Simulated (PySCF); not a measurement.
Excited-state calculation of CO$_{2}$

The run: excited-state calculation of CO$_{2}$ (carbon dioxide), SMILES O=C=O. Method and program: TDA X3LYP/6-311G**, vertical, gas phase, core orbitals frozen in the response (PySCF 2.14.0).

Some settings of this run were made unusual or wrong on purpose. The geometry comes from this level: GFN2-xTB, altered.

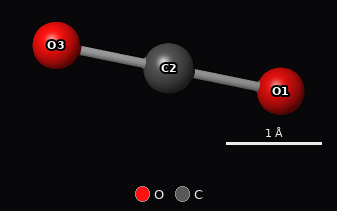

Figure 1. The structure as given in the input (ball-and-stick view, seen at a tilt; atoms are numbered from 1 in the order of the input).

### Input file
```
{"job": {"kind": "uv", "xc": "X3LYP", "basis": "6-311G**", "nstates": 6, "ntriplets": 0, "tda": true, "scf": {"conv": 0.01, "max_cycle": 83}}, "charge": 0, "multiplicity": 1}
O     -1.211338     0.400805    -0.006708
C      0.004217     0.076761    -0.004613
O      1.219750    -0.247277    -0.002488
```

The first line tells a small driver script what to run in PySCF; the rest is the geometry in Å.

Run as:
```bash
OMP_NUM_THREADS=1 python <driver script> task.json out
```

### The program's output
```
final grid: 33624 points
cycle   1  E = -188.3395033981  dE =  3.914e-01  |g| = 1.027e+00  |ddm| = 1.640e+00
cycle   2  E = -187.5870842952  dE =  7.524e-01  |g| = 2.289e+00  |ddm| = 1.438e+00
cycle   3  E = -188.5421604339  dE = -9.551e-01  |g| = 5.916e-02  |ddm| = 1.002e+00
cycle   4  E = -188.5426144376  dE = -4.540e-04  |g| = 2.239e-02  |ddm| = 4.494e-02
converged SCF energy = -188.5426144376

Static polarisability (au): isotropic 14.295, principal 8.245 8.245 26.395

Singlet excitations
state   eV       nm        f      main configurations
  1   7.0628    175.5   0.00000   H->L 0.50, H-1->L+1 0.50
  2   7.3741    168.1   0.00000   H-1->L+1 0.50, H->L 0.50
  3   7.3741    168.1   0.00000   H->L+1 0.50, H-1->L 0.50
  4   8.7679    141.4   0.00000   H->L+2 1.00
  5   8.7679    141.4   0.00000   H-1->L+2 1.00
  6  10.1622    122.0   0.00000   H-2->L 0.50, H-3->L+1 0.50
```

### What the run reported

| quantity | value |
| --- | --- |
| outcome | converged |
| total energy | −188.542614 hartree |
| HOMO | −10.34 eV |
| LUMO | −0.92 eV |
| dipole moment | 0.00 D |
| mean polarisability | 14.29 a.u. |
| lowest excitation | 7.06 eV |
| hardware | 1 CPU thread, shared host |
| wall time | 0.63 s |
| peak memory | 0.29 GiB |

Some settings of this run were drawn to be unusual or wrong. It converged; results that depend on the unusual settings are not reference values.

Hardware used: one thread of Arm Neoverse V2. The machine was shared with other jobs.
